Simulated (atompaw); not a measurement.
Pseudopotential generation for At

System: astatine (At, Z = 85), core [Xe] 4f14, reference valence 5d10 6s2 6p5, valence charge 17.
Method: PAW (atompaw) potential, PBEsol, scalar-relativistic, made with atompaw 4.2.0.5.

### Input file
```
At 85
GGA-PBESOL scalarrelativistic loggrid 2001 logderivrange -5 5 251
6 6 5 4 0 0
6 1 5
0 0 0
c
c
c
c
c
v
c
c
c
c
v
c
c
v
c
2
2.35 2.35 1.65 1.45
y
1.6
n
y
-0.15
n
y
1.4
n
custom polynom2 7 10 vanderbiltortho sinc
3 0.5 troulliermartins
2.35
2.35
2.35
2.35
2.35
1.30
```

The lines that ask for output files, and the closing END, are left off the end of the input.

Hardware: 1 CPU thread, shared host.

Launched with:
```bash
atompaw < At.input > At.log
```

### The program's output
```
 Completed calculations for At (AE)

 Exchange-correlation type: GGA, Perdew-Burke-Ernzerhof modified (PBEsol)

 Radial integration grid is logarithmic
 r0 =   8.1181477E-05 h =   6.9004256E-03   n =      2001 rmax =   8.0000000E+01

 Scalar relativistic calculation

 AEatom converged in  32 iterations
   nz     =  85.00
   delta  =       9.538411466957E-15

 All Electron Orbital energies:
  n  l      occupancy      energy
  1  0      2.0000000E+00 -7.0494448E+03
  2  0      2.0000000E+00 -1.2780016E+03
  3  0      2.0000000E+00 -3.1180242E+02
  4  0      2.0000000E+00 -7.3409331E+01
  5  0      2.0000000E+00 -1.3709193E+01
  6  0      2.0000000E+00 -1.4284683E+00
  2  1      6.0000000E+00 -1.0866830E+03
  3  1      6.0000000E+00 -2.5754853E+02
  4  1      6.0000000E+00 -5.5647324E+01
  5  1      6.0000000E+00 -8.5830600E+00
  6  1      5.0000000E+00 -4.9192181E-01
  3  2      1.0000000E+01 -2.0482450E+02
  4  2      1.0000000E+01 -3.5903060E+01
  5  2      1.0000000E+01 -2.9104481E+00
  4  3      1.4000000E+01 -1.4297345E+01

 Total energy
   Total                    :   -45723.98575559587334

 ---
 Completed calculations for At (SC)

 Exchange-correlation type: GGA, Perdew-Burke-Ernzerhof modified (PBEsol)

 Radial integration grid is logarithmic
 r0 =   8.1181477E-05 h =   6.9004256E-03   n =      2001 rmax =   8.0000000E+01

 Scalar relativistic calculation

 SCatom converged in   4 iterations
   nz     =  85.00
   delta  =       1.881728121817E-15

 Valence Electron Orbital energies:
  n  l      occupancy      energy
   6  0      2.0000000E+00 -1.4284683E+00
   6  1      5.0000000E+00 -4.9192181E-01
   5  2      1.0000000E+01 -2.9104481E+00

 Total energy
   Total                    :   -45723.98575562293991
   Valence                  :     -972.56796406021897

 PAW parameters:
       lmax =            2
         rc =    2.3534343780879672
        irc =         1490
   rc_shape =    2.3534343780879672
    rc_vloc =    1.6552291289507692
    rc_core =    1.4518295060449935
   Vloc: Norm-conserving Troullier-Martins with l= 3;e=   5.0000E-01
   Projector type: improved polynomial pseudization + Vanderbilt ortho.
   Sinc^2 compensation charge shape zeroed at rc

 Number of basis functions     6
 No.   n  nodes  l      Energy         Cp coeff         Occ
  1    6    5    0   -0.1428468E+01  0.8352294E+01  0.2000000E+01
  2  999    6    0    0.1600000E+01  0.1188839E+01  0.0000000E+00
  3    6    4    1   -0.4919218E+00  0.1665420E+04  0.5000000E+01
  4  999    5    1   -0.1500000E+00  0.5439481E+03  0.0000000E+00
  5    5    2    2   -0.2910448E+01 -0.4079253E+00  0.1000000E+02
  6  999    3    2    0.1400000E+01 -0.1619389E+01  0.0000000E+00

 Eigenvalues of overlap operator (in the basis of projectors):
    1        6.95995437E-02
    2        5.30188708E-01
    3        2.83063548E+00
    4        1.15163411E+01
    5        4.57497517E+03
    6        2.57633677E+04

 Orbital leakage outside PAW augmentation regions
   orb  is_core?  %out_of_sphere
   1 0    T           0.00
   2 0    T           0.00
   3 0    T           0.00
   4 0    T           0.00
   5 0    T           0.00
   6 0    F          24.13
   2 1    T           0.00
   3 1    T          -0.00
   4 1    T           0.00
   5 1    T           0.04
   6 1    F          56.09
   3 2    T           0.00
   4 2    T           0.00
   5 2    F           1.12
   4 3    T           0.00

 Summary of PAW energies
   Total valence energy     :   -972.57310503090548
   Smooth energy            :     -2.54621421224779
   One center               :   -970.02689081865765
   Smooth kinetic           :     11.22209115328419
   Vloc energy              :    -10.30835156378346
   Smooth exch-corr         :    -12.53224981859032
   One-center xc            :   -797.90859772561328
```

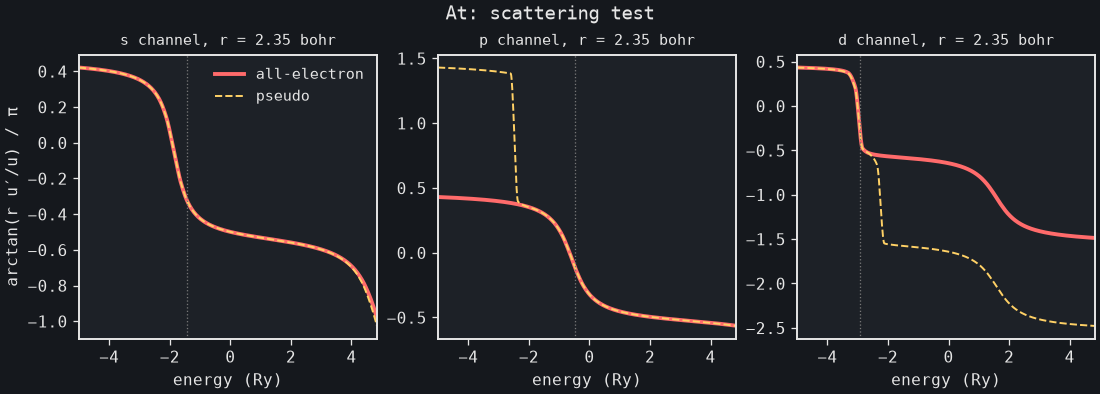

Figure 1. Unwrapped phase arctan(r u′/u) in units of π against energy, all-electron (solid) and pseudo (dashed); the pseudo phase is matched to the all-electron one at the reference energy. Here u = r R(r). A near-vertical step is a level narrower than the spacing of the points behind the curves. The dotted line marks the reference energy of the channel.

- Range over which the phases agree within 0.05 rad: s: up to about 4.3 Ry; p: from about -2.3 Ry upwards; d: between about -3.0 and -2.5 Ry.
- Ghost states: Going away from the reference energies, the phases part by more than π/2 in: p at about -2.5 Ry (below its reference energy, pseudo phase higher, at the flagged ghost); d at about -2.3 Ry (above its reference energy, pseudo phase lower). Such a step is either a state that only one of the two atoms has or an ordinary level shifted in energy. The separate test gives: ghost states below the valence levels: s at -145.9 eV, p at -32.2 eV. The other bound ghosts lie below the range of the plot.

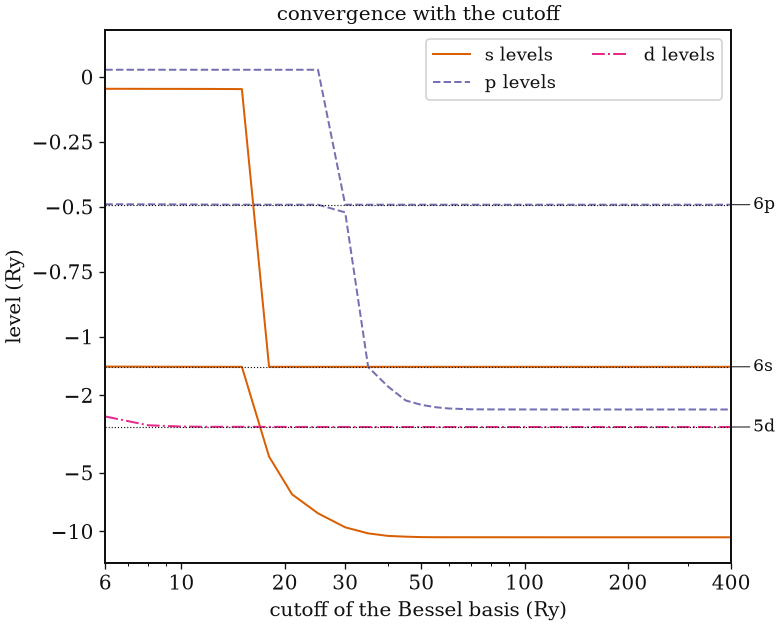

Figure 2. The pseudo-atom Hamiltonian at the reference potential is diagonalised in spherical Bessel functions (20 bohr box) up to the cutoff. Curves: the lowest levels of each channel that holds a bound state. Dotted lines: the all-electron valence levels.

- Ghost states: below the valence levels: s at -145.9 eV, p at -32.2 eV. A ghost is a state of the pseudo-atom that lies below a valence level of its channel, or is bound in a channel without one, and matches no all-electron valence level; bound levels above the valence ones can be real empty states. In Ry: s -10.72, p -2.37.
- All-electron valence levels: 6s: -1.43 Ry; 6p: -0.49 Ry; 5d: -2.91 Ry.
- Onset of the ghost: the lowest s curve lies clearly below the lowest valence level of its channel from about 18 Ry on and ends at -10.72 Ry.

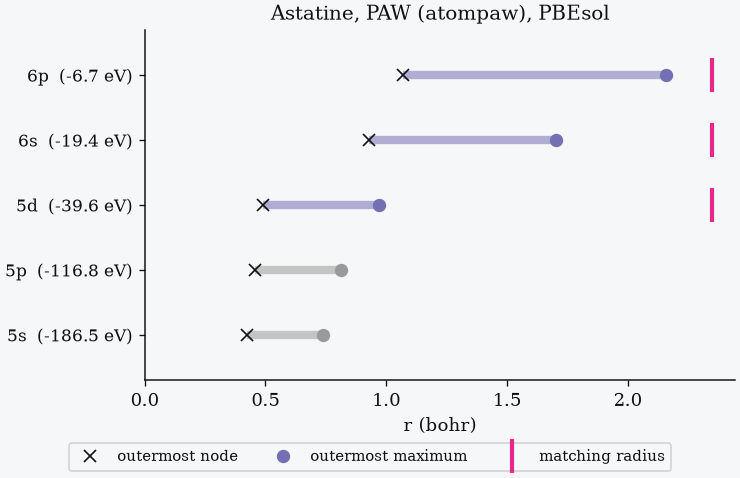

Figure 3. Outer shells of the all-electron reference atom: each bar runs from the outermost node (or the nucleus) to the outermost maximum of u(r); the tick is the radius chosen for the pseudo-wave. Shells without a tick have no pseudo-wave of their own. Levels, nodes and maxima are from ld1.x, scalar-relativistic.

- Radii against the shells: 5d: 2.35 bohr, outside the maximum; 6s: 2.35 bohr, outside the maximum; 6p: 2.35 bohr, outside the maximum.

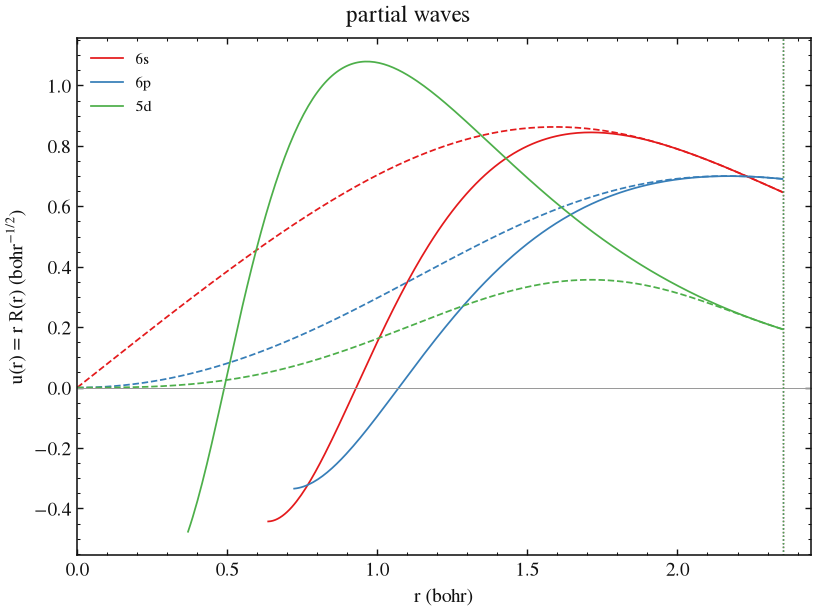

Figure 4. Pseudo-waves (dashed) against the all-electron radial functions (solid). Dotted lines mark the matching radii. The innermost oscillations of some all-electron curves aren't drawn. Pseudo-waves: 6s has no node; 6p has no node; 5d has no node.

### Results in brief

- outcome: generated, with a ghost state
- cutoffs needed: 25 Ry and 60 Ry (the cutoffs, on a coarse ladder, from which the occupation-weighted sum of valence levels, in a spherical-Bessel basis at the reference potential, stays within 10 and 1 mRy of its value at 400 Ry); ghost states and empty shells don't enter this sum
- ghost test: ghost states below the valence levels: s at -145.9 eV, p at -32.2 eV (spherical-Bessel basis up to 400 Ry, 20 bohr box)
- lowest eigenvalue of the overlap operator S in a Bessel basis (separate test): 0.17 (s channel)
- overlap eigenvalues printed by atompaw (projector basis): 0.0696, 0.53, 2.83, 11.5, 4.57e+03, 2.58e+04
- share of each valence orbital outside the PAW sphere: 6s 24 %, 6p 56 %, 5d 1 %
- clearest signs, in the scattering phases, of states that the all-electron atom lacks: d near −2.3 Ry
- range over which the phases arctan(r u′/u) at the test radius agree within 0.05 rad (a looser test near the poles than one of phase shifts): s: up to about 4.3 Ry; p: from about -2.3 Ry upwards; d: between about -3.0 and -2.5 Ry
- valence energy, all-electron and PAW: −972.5680 and −972.5731 Ry
- wall time: 10 s

### Notes

The potential has a bound ghost state, so it can't be used as it stands. The PAW valence energy misses the all-electron one by 5 mRy, where the two should agree.
